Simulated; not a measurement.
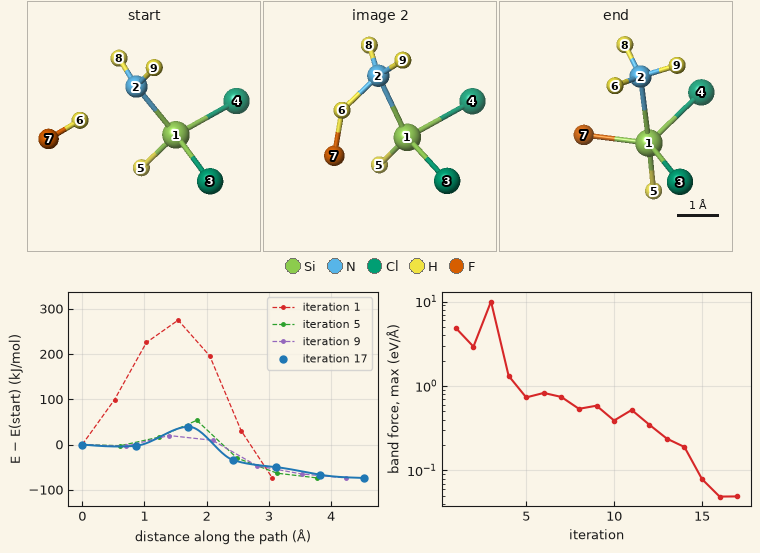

A nudged-elastic-band calculation for SiNH4Cl2F. Images are numbered from 0 (start) to 6 (end). The plot follows the band through its iterations. Style: ball-and-stick. Shown at a tilt.

Theory: RKS PBE0-D4/def2-SVP. Settings: 5 movable images; climbing image.

### Judge this run.

The run is converged, with reservations. The band converged in 17 iterations. The largest component of the band force went from 4.8 to 0.049 eV/Å. The climbing image converged on the top of the path. The largest force component is 0.32 eV/Å at the start and 0.66 eV/Å at the end; unless such forces sit on atoms held in place, that end is no minimum, and the barrier measured from it can be far off. The first iteration put the highest image at 274.8 kJ/mol. The highest point, image 2, lies 39.4 kJ/mol above the start and 113.2 kJ/mol above the end; the end is at −73.7 kJ/mol relative to the start.

Cost: 87 s on 8 threads of Arm Neoverse V1, with other jobs on the host.
